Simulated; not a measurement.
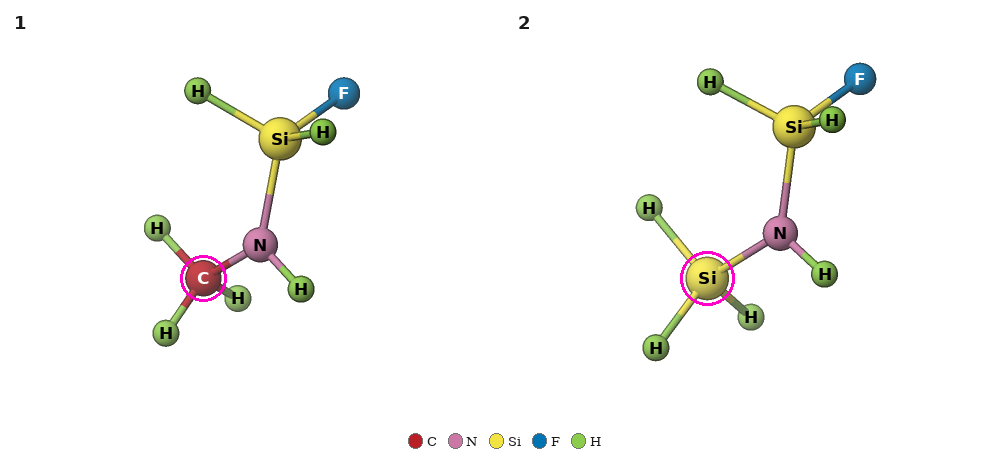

2 molecules with one skeleton, seen from the same side and at one scale; the atom that differs is circled. Each species is neutral and a spin singlet. Computed geometries: PBE0-D4/def2-TZVP optimisations, one conformation each. Properties computed with an electronic-structure code.

One atom differs, called X below: C in panel 1, Si in panel 2. Their formulas are CH6FNSi (`CN[SiH2]F`), FH6NSi2 (`F[SiH2]N[SiH3]`).

**In which is the length of X–N larger (PBE0-D4/def2-TZVP)?**

In panel 2 (X = Si).

**In which is the dipole moment larger (ωB97M-V/def2-TZVPP)?**

In panel 1 (X = C).

Give the values. With PBE0-D4/def2-TZVP: mean length of X–H (Å), length of X–N (Å), smallest angle N–X–H (°), largest angle N–X–H (°). With ωB97M-V/def2-TZVPP: dipole moment (D), HOMO energy (Kohn–Sham orbital) (eV), HOMO–LUMO gap (eV).

```tsv
quantity	1 (C)	2 (Si)	2 − 1
mean length of X–H (Å)	1.094	1.486	+0.392
length of X–N (Å)	1.448	1.733	+0.285
smallest angle N–X–H (°)	109.4	106.7	−2.7
largest angle N–X–H (°)	112.9	112.0	−0.9
dipole moment (D)	2.11	1.71	−0.40
HOMO energy (Kohn–Sham orbital) (eV)	−9.73	−10.44	−0.71
HOMO–LUMO gap (eV)	11.93	12.04	+0.11
```

Wall times with 10 atoms in the input: wB97M-V/def2-TZVPP single point (2 runs), 13 to 18 s each; PBE0-D4/def2-TZVP relaxation (2 runs), 37 to 42 s each. They ran on 2 threads of AMD EPYC 7R13 (where recorded). Each time covers all that its run computed. Some hosts were shared with other jobs. The program was a development build.
